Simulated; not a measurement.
## The stack of 1T-TiSTe under arsenene, shifted by a third of the diagonal under a gate

Wanted: Fermi level and gate voltage of the stack of 1T-TiSTe under arsenene, shifted by a third of the diagonal as it is charged.

Program: an electronic-structure code. Level of theory: plane-wave DFT, PBE-D3(BJ), built-in PAW. Results are calculated unless marked as measured.

**1. Set-up**

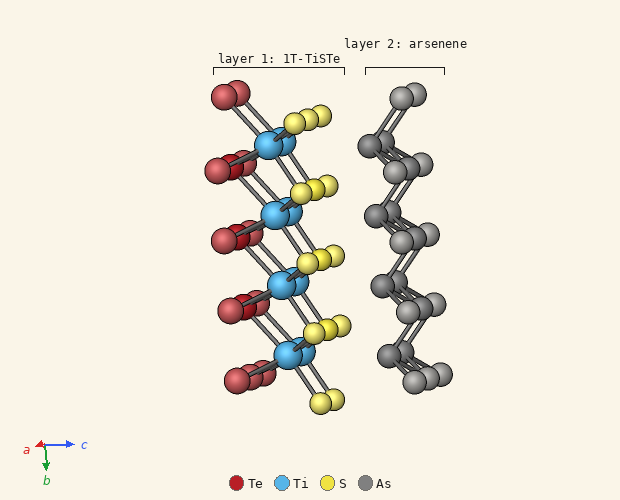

The starting structure, seen from the side, with the c axis across the page (tellurium red, titanium blue, sulfur yellow, arsenic grey). 1×3×1 cells are drawn. Some periodic images of atoms are drawn too.

The cell holds 5 atoms: 1 Te, 1 Ti, 1 S and 2 As. Its edges and angles: a = 3.595 Å, b = 3.595 Å, c = 46.572 Å, α = 90.0°, β = 90.0°, γ = 120.0°. Regions: layer 1: 1T-TiSTe, 3 atoms (1 Te, 1 Ti and 1 S); layer 2: arsenene, 2 atoms (2 As). Vacuum lies along c.

**2. Relaxation**

The starting cell is a guess, so the in-plane lattice and the atoms are relaxed first, with the slab cut off from its images along the normal.

input.yaml reads:

```yaml
crystal:
  lattice:
    - [3.595, 0.0, 0.0]
    - [-1.7975, 3.1133613266, 0.0]
    - [0.0, 0.0, 46.5717493297]
  atoms:
    - { symbol: Te, position: [0.6666666667, 0.3333333333, 0.4165615481] }
    - { symbol: Ti, position: [0.0, 0.0, 0.458382661] }
    - { symbol: S, position: [0.3333333333, 0.6666666667, 0.488960575] }
    - { symbol: As, position: [0.0, 0.0, 0.5533773092] }
    - { symbol: As, position: [0.6666666667, 0.3333333333, 0.5834384519] }
  periodic: [true, true, false]
kpoints:
  mp_grid: { grid: [12, 12, 1] }
hamiltonian:
  xc: pbe
  dispersion: d3bj
scf:
  occupations: { method: fermi_dirac, width: 0.05 }
  convergence: { dr2_threshold: 1.0e-09 }
relax:
  f_tol: 0.004
  max_steps: 90
  cell: {}
output:
  write_potential: true
  write_density: true
  volumetric_format: npy
```

Launch:

```sh
$ dft run input.yaml --threads 8 --pin off --max-ram 12288MiB --backend cpu --events-out ev --progress --plain --runs-dir out
```

Numbers of over 12 decimals in the logs are rounded to 6 here.

Log:

```text
Warning: relax.cell: scf.convergence.dr2_threshold = 1e-9 eV is looser than the 1.58310472971e-10 eV advised for a relaxation that steers and ends on the stress (1e-10 eV for each atom of the cell: 5, times the square of relax.cell.stress_2d_tol = 0.05 N/m over 17.8 Å (the atoms' height at the walk's start and 5 Å past either face), 2.813e-2 GPa, over a crystal's default 0.05). What an SCF threshold leaves in a stress goes as its square root, and in the free energy as the threshold itself, and one threshold admits the most on a small cell: [figures from the program's tests cut] Set scf.convergence.dr2_threshold to 1.58310472971e-10 eV or tighter. [rest of the remark cut]
Engine: dft, aarch64-unknown-linux-gnu
Pseudopotentials: kind: paw
Pseudopotential: Te, paw, valence charge 16, recommended cutoff 420 eV (normal), Te.paw
Pseudopotential: Ti, paw, valence charge 12, recommended cutoff 420 eV (normal), Ti.paw
Pseudopotential: S, paw, valence charge 6, recommended cutoff 420 eV (normal), S.paw
Pseudopotential: As, paw, valence charge 15, recommended cutoff 420 eV (normal), As.paw
Functional definition: PBE
  parameter kappa = 0.804
  parameter beta = 0.066725
  exchange = pbe_x(kappa = kappa, mu = beta*pi^2/3)
  correlation = pbe_c(beta = beta)
Crystal: 5 atoms, lattice volume = 521.256 Å³
Basis set: ecut = 420 eV, 10043 PW (Γ), exchange–correlation on 50×50×640 points (8 copies of the dense FFT grid, shifted against one another)
Bands: 39, of which v1, the nominal top of the filled ones, is band 32 counted from 1 (31 counted from 0)
Symmetry: 6 space group operations
Space group: P3m1 (ITA 156), of the structure as read, at distance tolerance 8.0e-5 Å
k-points: 19 of 144 (time reversal used)
Non-local potential: Te, projectors of the file, l = 0: 2, l = 1: 2, l = 2: 2, l = 3: 2
Non-local potential: Ti, projectors of the file, l = 0: 3, l = 1: 2, l = 2: 3, l = 3: 1
Non-local potential: S, projectors of the file, l = 0: 2, l = 1: 2, l = 2: 2
Non-local potential: As, projectors of the file, l = 0: 2, l = 1: 2, l = 2: 3, l = 3: 1
PAW form: soft (Blöchl's): semilocal exchange-correlation on the pseudo side does not see the compensation charge
PAW one-centre angular grid: Te, 590 points (default); XC on 64 Gauss nodes
PAW one-centre angular grid: Ti, 590 points (default); XC on 64 Gauss nodes
PAW one-centre angular grid: S, 110 points (default); XC on 64 Gauss nodes
PAW one-centre angular grid: As, 590 points (default); XC on 64 Gauss nodes
Initial density: superposition of atomic densities (neutral atoms: chi_scale 0, normalization atom), corrected by the library's trained network
Initial wavefunctions: pseudopotential atomic-orbital guess
Functional: x = pbe(κ = 0.804, μ = 0.219515), c = pbe(β = 0.066725)
SCF iter   1: F=—  HF=-20098.476976 eV  |F-HF|=—  |Δ(HF+E_count)|=         —  Δρ=2.33e-3  dr2=2.46e-1  ethr=1.77e-3  ⟨swp⟩=13.4  Hψ=4166  notcnv=0
preconditioner: auto → LDOS  [metal: Δε(μ)=0.096 eV  Ē_g=7.123 eV  σ=0.050 eV  W_gap=0.45  n_scr=28 (ndim 8)  ℏωp=8.3 eV  f_vac=0.746  D(μ)=1.16/eV (n_scr^D=8)  β→1.0]
SCF iter   2: F=—  HF=-20098.587503 eV  |F-HF|=—  |Δ(HF+E_count)|=   1.11e-1  Δρ=8.28e-3  dr2=3.25e0  ethr=3.84e-4  ⟨swp⟩=4.4  Hψ=1641  notcnv=0  defer=8  recentre
SCF iter   3: F=—  HF=-20098.453019 eV  |F-HF|=—  |Δ(HF+E_count)|=   1.34e-1  Δρ=1.11e-3  dr2=4.35e-2  ethr=3.84e-4  ⟨swp⟩=4.3  Hψ=1349  notcnv=0  defer=8
SCF iter   4: F=—  HF=-20098.449369 eV  |F-HF|=—  |Δ(HF+E_count)|=   3.65e-3  Δρ=6.72e-4  dr2=2.29e-2  ethr=6.79e-5  ⟨swp⟩=2.7  Hψ=1336  notcnv=0  defer=7
SCF iter   5: F=—  HF=-20098.447550 eV  |F-HF|=—  |Δ(HF+E_count)|=   1.82e-3  Δρ=3.39e-4  dr2=3.83e-3  ethr=3.58e-5  ⟨swp⟩=2.9  Hψ=1110  notcnv=0  defer=7
SCF iter   6: F=—  HF=-20098.447142 eV  |F-HF|=—  |Δ(HF+E_count)|=   4.08e-4  Δρ=1.11e-4  dr2=9.81e-4  ethr=5.99e-6  ⟨swp⟩=2.9  Hψ=1047  notcnv=0  defer=7
SCF iter   7: F=—  HF=-20098.447108 eV  |F-HF|=—  |Δ(HF+E_count)|=   3.34e-5  Δρ=5.16e-5  dr2=3.51e-5  ethr=1.53e-6  ⟨swp⟩=2.3  Hψ=934  notcnv=0  defer=7
SCF iter   8: F=—  HF=-20098.447082 eV  |F-HF|=—  |Δ(HF+E_count)|=   2.57e-5  Δρ=2.00e-5  dr2=5.74e-6  ethr=5.48e-8  ⟨swp⟩=3.0  Hψ=1135  notcnv=0  defer=7
SCF iter   9: F=—  HF=-20098.447131 eV  |F-HF|=—  |Δ(HF+E_count)|=   4.89e-5  Δρ=6.21e-6  dr2=1.87e-7  ethr=8.98e-9  ⟨swp⟩=2.5  Hψ=1334  notcnv=0  defer=7
SCF iter  10: F=—  HF=-20098.447131 eV  |F-HF|=—  |Δ(HF+E_count)|=   6.25e-8  Δρ=2.35e-6  dr2=4.72e-8  ethr=2.92e-10  ⟨swp⟩=3.0  Hψ=1560  notcnv=0  defer=7
SCF iter  11: F=—  HF=-20098.447131 eV  |F-HF|=—  |Δ(HF+E_count)|=   6.20e-8  Δρ=5.69e-7  dr2=2.01e-9  ethr=7.37e-11  ⟨swp⟩=3.1  Hψ=1499  notcnv=0  defer=7
SCF iter  12: F=-20098.447131 eV  HF=-20098.447131 eV  |F-HF|=1.69e-9  |Δ(HF+E_count)|=   4.22e-9  Δρ=1.41e-7  dr2=1.63e-10  ethr=1.56e-12  ⟨swp⟩=11.9  Hψ=5285  notcnv=0
SCF 1 converged in 12 iterations: F = -20098.447131 eV  dr2 = 1.63e-10
  greatest PAW one-centre occupation: 0.999 electrons in one spin orbital (limit 2), on the As atom at site 3 (counted from 0), in its partial waves of l = 2
relax step   1: F+E_penalty+E_count = -20098.44713148 eV  Δ(F+E_penalty+E_count) = +0.000e0 eV  max|allowed force component| = 1.527e0 eV/Å  Δτ_max = 0.0000 Å  P = -4.595 N/m  Ω = 521.256 Å³  fix = [c, alpha, beta]  reactions: c -0.000 N/m  (12 SCF iters, accepted)
Crystal: 5 atoms, lattice volume = 513.352 Å³
Basis set: ecut = 420 eV, 9869 PW (Γ), exchange–correlation on 50×50×640 points (8 copies of the dense FFT grid, shifted against one another)
Initial density: handed on by an earlier stage of this run
Initial wavefunctions: those handed on with the density
iter 1 solved again at ethr=9.84e-4 eV; its pass at ethr=3.10e-3 eV (dr2=6.30e-1 eV) is discarded
SCF iter   1: F=—  HF=-20098.667484 eV  |F-HF|=—  |Δ(HF+E_count)|=         —  Δρ=6.44e-3  dr2=6.52e-1  ethr=9.84e-4  ⟨swp⟩=2.0  Hψ=5001  notcnv=0
preconditioner: auto → LDOS  [metal: Δε(μ)=0.078 eV  Ē_g=7.327 eV  σ=0.050 eV  W_gap=0.34  n_scr=28 (ndim 8)  ℏωp=8.4 eV  f_vac=0.751  D(μ)=1.52/eV (n_scr^D=10)  β→1.0]
SCF iter   2: F=—  HF=-20098.686445 eV  |F-HF|=—  |Δ(HF+E_count)|=   1.90e-2  Δρ=6.10e-3  dr2=8.92e-1  ethr=9.84e-4  ⟨swp⟩=4.2  Hψ=1346  notcnv=0  defer=2
SCF iter   3: F=—  HF=-20098.610641 eV  |F-HF|=—  |Δ(HF+E_count)|=   7.58e-2  Δρ=1.16e-3  dr2=5.35e-2  ethr=9.84e-4  ⟨swp⟩=3.9  Hψ=1350  notcnv=0  defer=8
SCF iter   4: F=—  HF=-20098.605200 eV  |F-HF|=—  |Δ(HF+E_count)|=   5.44e-3  Δρ=4.91e-4  dr2=6.19e-3  ethr=8.36e-5  ⟨swp⟩=3.1  Hψ=1329  notcnv=0  defer=9
[...]
SCF 3 converged in 11 iterations: F = -20098.640549 eV  dr2 = 2.20e-10
relax step   3: F+E_penalty+E_count = -20098.64054948 eV  Δ(F+E_penalty+E_count) = -3.582e-2 eV  max|allowed force component| = 1.970e-1 eV/Å  Δτ_max = 0.1949 Å  P = +0.089 N/m  Ω = 506.917 Å³  energy of the carried Pulay correction = +3.633e-4 eV  fix = [c, alpha, beta]  reactions: c +0.000 N/m  (11 SCF iters, accepted)
[...]
relax step   4: F+E_penalty+E_count = -20098.65517792 eV  Δ(F+E_penalty+E_count) = -1.463e-2 eV  max|allowed force component| = 1.115e-1 eV/Å  Δτ_max = 0.1946 Å  P = -0.342 N/m  Ω = 507.689 Å³  energy of the carried Pulay correction = +3.435e-4 eV  fix = [c, alpha, beta]  reactions: c -0.000 N/m  (10 SCF iters, accepted)
[...]
relax step   5: F+E_penalty+E_count = -20098.65206522 eV  Δ(F+E_penalty+E_count) = +3.113e-3 eV  max|allowed force component| = 3.360e-1 eV/Å  Δτ_max = 0.0354 Å  P = -0.416 N/m  Ω = 507.010 Å³  energy of the carried Pulay correction = +3.609e-4 eV  fix = [c, alpha, beta]  (10 SCF iters, rejected (line search))
[...]
relax step   6: F+E_penalty+E_count = -20098.65683123 eV  Δ(F+E_penalty+E_count) = -1.653e-3 eV  max|allowed force component| = 1.595e-2 eV/Å  Δτ_max = 0.0172 Å  P = -0.078 N/m  Ω = 507.151 Å³  energy of the carried Pulay correction = +3.573e-4 eV  fix = [c, alpha, beta]  reactions: c -0.000 N/m  (9 SCF iters, accepted)
[...]
relax step   7: F+E_penalty+E_count = -20098.65730195 eV  Δ(F+E_penalty+E_count) = -4.707e-4 eV  max|allowed force component| = 1.432e-2 eV/Å  Δτ_max = 0.0278 Å  P = -0.007 N/m  Ω = 506.868 Å³  energy of the carried Pulay correction = +3.645e-4 eV  fix = [c, alpha, beta]  reactions: c -0.000 N/m  (9 SCF iters, accepted)
[...]
relax step   8: F+E_penalty+E_count = -20098.65731299 eV  Δ(F+E_penalty+E_count) = -1.104e-5 eV  max|allowed force component| = 3.972e-4 eV/Å  Δτ_max = 0.0015 Å  P = -0.002 N/m  Ω = 507.002 Å³  energy of the carried Pulay correction = +3.611e-4 eV  fix = [c, alpha, beta]  reactions: c -0.000 N/m  (8 SCF iters, accepted)
Basis set: ecut = 420 eV, 9833 PW (Γ), exchange–correlation on 48×48×640 points (8 copies of the dense FFT grid, shifted against one another)
Initial wavefunctions: pseudopotential atomic-orbital guess (no wavefunctions were taken with the density)
iter 1 solved again at ethr=1.24e-6 eV; its pass at ethr=3.10e-3 eV (dr2=7.93e-4 eV) is discarded
SCF iter   1: F=—  HF=-20098.656888 eV  |F-HF|=—  |Δ(HF+E_count)|=         —  Δρ=1.03e-5  dr2=1.29e-7  ethr=1.24e-6  ⟨swp⟩=5.1  Hψ=6900  notcnv=0
eigensolver tolerance schedule: the retry pair's looser diagonalisation over-reported the residual by 6162.54 of it (diagonalisation noise at an unbounded share of the residual, at the tolerance the schedule requests for it); recorded, not acted on — ethr = c·dr2/N_el stays at c = 1.0e-1
preconditioner: auto → LDOS  [metal: Δε(μ)=0.079 eV  Ē_g=7.422 eV  σ=0.050 eV  W_gap=0.37  n_scr=28 (ndim 8)  ℏωp=8.4 eV  f_vac=0.750  D(μ)=1.41/eV (n_scr^D=10)  β→1.0]
SCF iter   2: F=—  HF=-20098.656945 eV  |F-HF|=—  |Δ(HF+E_count)|=   5.68e-5  Δρ=3.59e-6  dr2=2.03e-7  ethr=2.01e-10  ⟨swp⟩=5.4  Hψ=2461  notcnv=0
SCF iter   3: F=—  HF=-20098.656944 eV  |F-HF|=—  |Δ(HF+E_count)|=   7.55e-8  Δρ=2.24e-6  dr2=2.09e-7  ethr=2.01e-10  ⟨swp⟩=2.9  Hψ=1422  notcnv=0
SCF iter   4: F=—  HF=-20098.656944 eV  |F-HF|=—  |Δ(HF+E_count)|=   1.42e-8  Δρ=7.61e-7  dr2=9.51e-9  ethr=2.01e-10  ⟨swp⟩=2.7  Hψ=992  notcnv=0
SCF iter   5: F=—  HF=-20098.656944 eV  |F-HF|=—  |Δ(HF+E_count)|=  6.11e-10  Δρ=3.75e-7  dr2=5.63e-9  ethr=1.49e-11  ⟨swp⟩=3.3  Hψ=1467  notcnv=0
SCF iter   6: F=-20098.656944 eV  HF=-20098.656944 eV  |F-HF|=1.01e-9  |Δ(HF+E_count)|=   1.20e-9  Δρ=1.19e-7  dr2=2.87e-10  ethr=1.56e-12  ⟨swp⟩=13.8  Hψ=5936  notcnv=0
SCF 9 converged in 6 iterations: F = -20098.656944 eV  dr2 = 2.87e-10
relax step   9: F+E_penalty+E_count = -20098.65694443 eV  Δ(F+E_penalty+E_count) = +3.686e-4 eV  max|allowed force component| = 4.171e-4 eV/Å  Δτ_max = 0.0000 Å  P = -0.001 N/m  Ω = 507.002 Å³  fix = [c, alpha, beta]  reactions: c -0.000 N/m  stress off target by 8.93e-4 N/m on what of the cell is left free  SCF on the basis re-selected at this cell (its energy is not comparable with the rows above)  (6 SCF iters)
basis re-selected at this cell: Δ(F+E_penalty+E_count) = +3.686e-4 eV, ΔP = +0.001 N/m vs the last step (what re-selecting the basis moved, of the pressure what is left beyond the Pulay correction that the steps carried, after the strain that the cell walked since its last selection, with what the two solves' SCF thresholds leave and, on support functions, any second-order correction that the steps lacked; it is no measure of the basis error at this ecutwfc). The dense FFT grid was sized anew with the basis: this SCF ran on 24×24×320 points, the steps before it on 25×25×320, so part of this shift can come from that change (see relax.cell in the input reference). [rest of the remark cut]
SCF converged after 6 iterations
Free energy (F): -20098.656944 eV
Harris-Foulkes:  -20098.656944 eV  (|F-HF|=1.01e-9)
Internal energy: -20098.645336 eV  (E = F + TS)
E sigma→0 (E₀):  -20098.651140 eV
Entropy (-TS):   -0.011609 eV (-2.322 meV/atom)
Fermi energy:    -4.891577 eV
--- Per-component energies (eV) ---
  E_band       = -1842.141870
  E_kinetic    = 765.315081
  E_local      = -284610.138507  (includes V_loc(G=0)·N_el)
  E_nonlocal   = -1615.767765
  E_hartree    = 142090.036002
  E_xc         = -477.995125
  E_vxc        = -472.706076  (∫ρ·V_xc dr)
  E_paw        = -9978.951071  (= ΣΔE_a)
  E_vpaw       = -88.920673  (= ΣTr[D̂ρ^β])
  E_aug_tail   = -0.000043  (compensation charges beyond the density's cutoff)
  E_ewald      = 133730.541534
  E_disp       = -1.685441  (pairwise vdW)
  E_smearing   = -0.011609  (= −TS)
  E_closure    = -0.000000  (closes the sum)
  Σ components = -20098.656944   (vs F -20098.656944, Δ=0.00e0)
--- Forces (eV/Å), atoms counted from 1 ---
  atom   1  Te    -0.00000000    -0.00000000    -0.00015480
  atom   2  Ti     0.00000000     0.00000000     0.00041750
  atom   3  S      0.00000000     0.00000000    -0.00025054
  atom   4  As     0.00000000    -0.00000000    -0.00032490
  atom   5  As     0.00000000     0.00000000     0.00031496
  max |Σ_I F_I| component: 2.22e-6 eV/Å
--- 2D stress c σ (N/m, compression-positive) ---
       -0.000893      -0.000000      -0.000000
        0.000000      -0.000893      -0.000000
       -0.000000      -0.000000      -0.000000
  P = ½ c Tr σ = -0.0009 N/m
--- Band table (eV; the first three rows and the last of 19) ---
  k-point 0: bands = [... 28 lower, -4.9643, -4.9643, -4.5845, -4.5845, -3.8583, -3.8583, -3.7340, -2.6089, ... 3 higher]
  k-point 1: bands = [... 28 lower, -5.4568, -5.1864, -5.0095, -4.7996, -4.2184, -3.6842, -3.3772, -2.1528, ... 3 higher]
  k-point 2: bands = [... 28 lower, -6.0999, -5.6723, -5.3981, -5.1432, -4.4107, -3.4883, -3.4492, -2.6257, ... 3 higher]
  k-point 18: bands = [... 28 lower, -7.5941, -7.2004, -7.1521, -7.0692, -3.9318, -3.8539, -3.8272, -3.1273, ... 3 higher]
  the weakly bound empty levels are not read free of the cell's end (no_gap_told)
--- Relaxed structure (8 steps of the walk, 7 accepted, 1 SCFs on fresh bases) ---
  F+E_penalty+E_count = -20098.65694443 eV   max|allowed force component| = 4.171e-4 eV/Å   (the final SCF, on the basis selected at the relaxed cell)
  cell:  # Å, volume = 507.0018 Å³
    - [3.545506, 0, 0]
    - [-1.772753, 3.070498, 0]
    - [0, 0, 46.5717493297]
  atoms:
    - { symbol: Te, position: [0.666667, 0.333333, 0.419616] }
    - { symbol: Ti, position: [1.9878841245072696e-17, -8.881784196952786e-17, 0.460409] }
    - { symbol: S, position: [0.333333, 0.666667, 0.487183] }
    - { symbol: As, position: [1.191925333705864e-17, -8.881784196952781e-17, 0.551684] }
    - { symbol: As, position: [0.666667, 0.333333, 0.581829] }
```

It took 45 s on 8 threads of Arm Neoverse V2, shared host; peak memory 1.4 GiB.

Relaxation path:

```tsv
step	energy less that of the first step (eV)	largest force component (eV/Å)	volume (Å³)
1	0.0000	1.5269	521.26
2	-0.1576	0.9278	513.35
3	-0.1934	0.1970	506.92
4	-0.2080	0.1115	507.69
5	-0.2049	0.3360	507.01
6	-0.2097	0.0159	507.15
7	-0.2102	0.0143	506.87
8	-0.2102	0.0004	507.00
9*	-0.2098	0.0004	507.00
```

Relaxation steps marked * repeat the geometry before them on a plane-wave basis chosen anew for their cell, so energy and pressure can jump there. Relaxation step 5 was tried and not accepted.

Forces are held to the 6 operations that the run works with; a distortion that breaks them can't arise in this run.

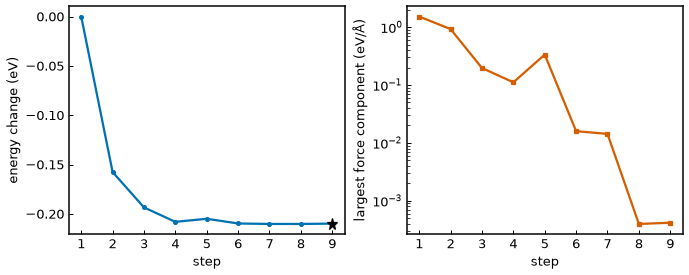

Energy and largest force along the relaxation. Stars mark steps on a basis chosen anew.

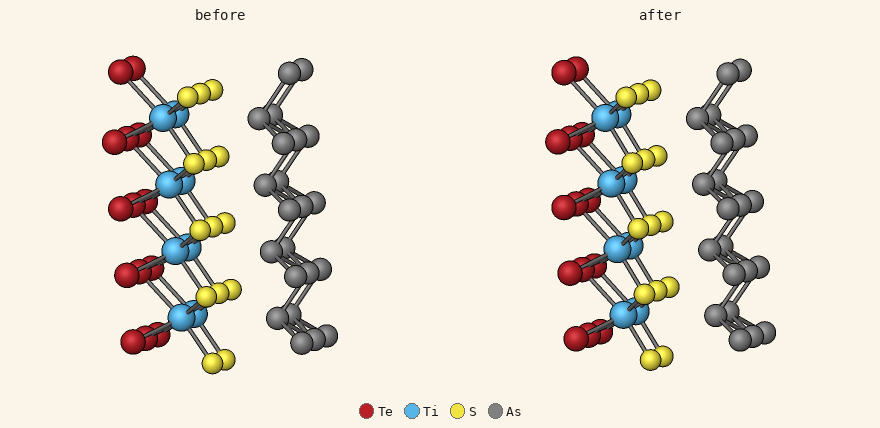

The structure before and after the relaxation, drawn at the same scale.

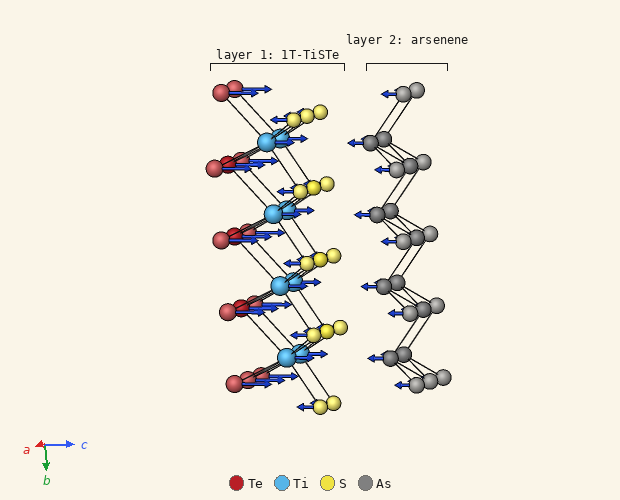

Displacements in the relaxation, exaggerated, measured against the changing cell; the longest in the cell stands for 0.14 Å. 1×3×1 cells are drawn. Some periodic images of atoms are drawn too.

```tsv
cell as run	before	after	change
a (Å)	3.595	3.546	-1.4 %
b (Å)	3.595	3.546	-1.4 %
```

The atoms that moved most (Å, along periodic axes as changes of fractional coordinates times the final cell, across vacuum about the mean position):

```tsv
atom	dx	dy	dz	length
Te1	0.000	0.000	0.142	0.142
Ti2	0.000	0.000	0.094	0.094
S3	0.000	0.000	-0.083	0.083
As4	0.000	0.000	-0.079	0.079
As5	0.000	0.000	-0.075	0.075
```

The relaxed structure:

```cif
data_structure
_symmetry_space_group_name_H-M 'P 1'
_symmetry_Int_Tables_number 1
_cell_length_a 3.5455
_cell_length_b 3.5455
_cell_length_c 46.5717
_cell_angle_alpha 90.000
_cell_angle_beta 90.000
_cell_angle_gamma 120.000
_cell_volume 507.00
loop_
_atom_site_label
_atom_site_type_symbol
_atom_site_fract_x
_atom_site_fract_y
_atom_site_fract_z
_atom_site_occupancy
Te1 Te 0.66667 0.33333 0.41962 1
Ti2 Ti 0.00000 0.00000 0.46041 1
S3 S 0.33333 0.66667 0.48718 1
As4 As 0.00000 0.00000 0.55168 1
As5 As 0.66667 0.33333 0.58183 1
```

This step gave:

- energy at zero smearing: -20098.6511 eV

The lattice constant a goes from 3.595 to 3.546 Å.

(Continued in part 2 of 3.)

[Logs are printed without paths, hosts, clocks, repeated set-up lines and the standing remarks that a program may print on its own settings, such as how far it seeks lower states.]

[Hosts, paths, dates, database ids (printed as entryN), source tags and the programs' standing remarks are cut or masked in the printed files.]

[Maps of the electrostatic potential energy from the program leave out the sawtooth potential of an applied field or a dipole correction, so their vacuum need not be flat; planar profiles and work functions include it.]
